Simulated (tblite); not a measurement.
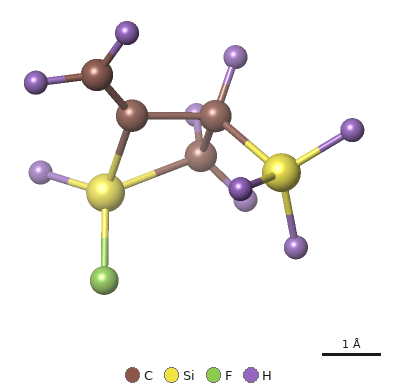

This is the input geometry for a relaxation of C₄H₉FSi₂. A ball-and-stick model, seen from a free direction.

These are results of GFN2-xTB geometry optimisation, gas phase in tblite 0.8.0, not measurements.

```xyz
16

C    -1.1986    1.8798    0.3704
C    -0.7999    0.6702    0.0430
C     0.4827    0.2059   -0.6060
Si    1.9356    0.0224    0.5007
C    -0.0567   -1.1476   -1.0108
Si   -1.4609   -1.0613    0.2044
F    -1.1912   -1.7502    1.6971
H    -0.5966    2.7388    0.1635
H    -2.1607    2.0359    0.8545
H     0.6947    0.8070   -1.5012
H     1.6115    0.7403    1.7641
H     2.1037   -1.4029    0.8463
H     3.1363    0.5954   -0.1063
H     0.6934   -1.9432   -0.8321
H    -0.4038   -1.1600   -2.0492
H    -2.7971   -1.2215   -0.3498
```

Q: What does the optimiser find from here?

A: The atom that moves furthest after the best rigid fit is H11 (1.50 Å). By element the largest moves are H 1.50 Å, F 0.79 Å, C 0.41 Å, Si 0.35 Å. Some distances before and after: C3–Si4 1.836 → 1.905 Å, C5–Si6 1.859 → 1.908 Å, Si6–F7 1.666 → 1.620 Å, C3–C5 1.512 → 1.554 Å. Bond angles that change, for instance: F7–Si6–H16 116.4° → 103.1°, C2–Si6–H16 113.3° → 124.0°, C5–Si6–H16 116.1° → 123.2°. Among other motions, torsion angles change about C3–Si4 by about 55°. The energy falls by 48.3 kJ/mol in 136 geometry steps.

History of the run:

```tsv
step	E − E(0), kJ/mol
0	0.00
1	-16.54
2	-20.90
3	-25.48
4	-28.44
5	-31.34
6	-33.24
7	-34.49
8	-35.38
9	-36.29
10	-37.03
17	-39.28
23	-40.09
30	-40.44
37	-40.91
43	-41.88
50	-43.28
56	-44.20
63	-45.43
70	-46.41
76	-46.78
83	-47.03
90	-47.28
96	-47.46
103	-47.76
109	-47.98
116	-48.15
123	-48.27
129	-48.30
136	-48.31
```

Final geometry:

```xyz
16

C    -1.1222    1.7390    0.7428
C    -0.8288    0.5840    0.1676
C     0.4151    0.2032   -0.6065
Si    2.0042    0.2816    0.4406
C     0.0081   -1.2397   -1.0146
Si   -1.6532   -1.0932   -0.0885
F    -1.7678   -2.0276    1.2297
H    -0.4387    2.5751    0.7249
H    -2.0543    1.8970    1.2595
H     0.5279    0.8471   -1.4827
H     2.2798    1.6725    0.8040
H     1.8219   -0.5279    1.6452
H     3.1042   -0.2560   -0.3656
H     0.6895   -2.0030   -0.6418
H    -0.0534   -1.3678   -2.0937
H    -2.9399   -1.2753   -0.7324
```

After the run, drawn alike:

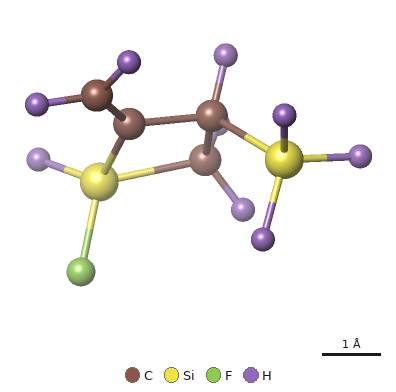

Run time: the GFN2-xTB geometry optimisation behind this (16 atoms in its input) took 3 s of wall time on one thread of Intel Xeon at 2.7 GHz, with a peak memory of 0.18 GiB. The host was shared with other jobs, which can slow a run.
